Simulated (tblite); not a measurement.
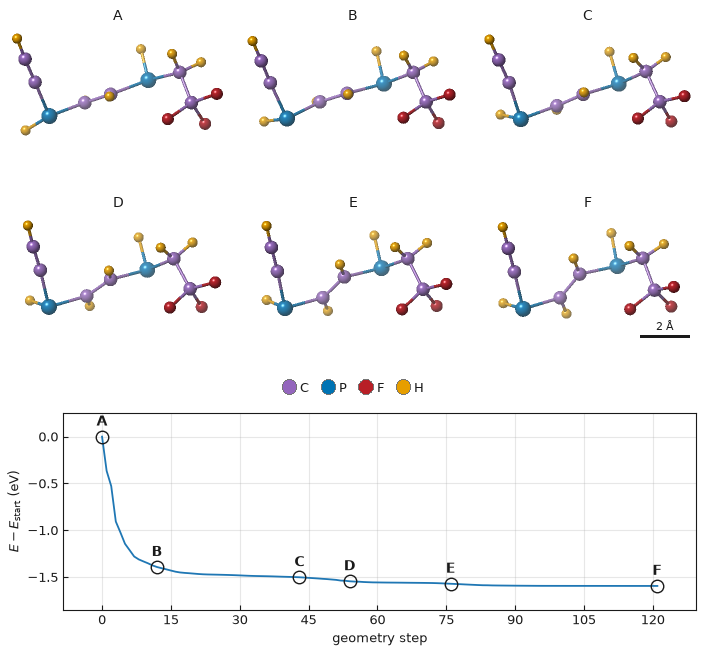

Frames of a relaxation of C₆H₇F₃P₂, marked on the history of the run. Style: ball-and-stick. Shown from a free direction.

Theory: GFN2-xTB geometry optimisation, gas phase in tblite. 

What happens along the run?

Answer. An H atom moves most after the best rigid fit: 1.28 Å. By element the largest moves are H 1.28 Å, F 0.60 Å, C 0.56 Å, P 0.33 Å. Among the contacts that change: C–F 1.406 → 1.345 Å, H–P 1.456 → 1.404 Å, C–F 1.386 → 1.340 Å, C–P 1.845 → 1.882 Å. Bond angles that change, for instance: C–P–H 113.8° → 95.1°, C–P–H 112.1° → 94.3°, C–P–C 112.5° → 97.5°. Among other motions, groups turn about C–P by about 50°. After 121 geometry steps the energy has fallen by 1.594 eV. Cost: 2 s on 1 thread of Arm Neoverse N1 (shared host). From step 0 to 12: an H atom moves most (0.40 Å), energy −1.392 eV. From step 12 to 43: an H atom moves most (0.41 Å), energy −0.109 eV. From step 43 to 54: an H atom moves most (0.42 Å), energy −0.043 eV. From step 54 to 76: an H atom moves most (0.34 Å), energy −0.027 eV. From step 76 to 121: F atoms move most (0.36 Å), energy −0.023 eV.

```
step  E − E(0), eV
   0        0.0000
   1       -0.3657
   2       -0.5281
   3       -0.9065
   4       -1.0224
   5       -1.1438
   6       -1.2114
   7       -1.2796
   8       -1.3108
   9       -1.3319
  10       -1.3520
  16       -1.4417
  22       -1.4696
  28       -1.4775
  33       -1.4873
  39       -1.4949
  45       -1.5076
  51       -1.5293
  57       -1.5521
  63       -1.5582
  68       -1.5606
  74       -1.5663
  80       -1.5800
  86       -1.5891
  92       -1.5918
  98       -1.5931
 103       -1.5934
 109       -1.5936
 115       -1.5938
 121       -1.5940
```
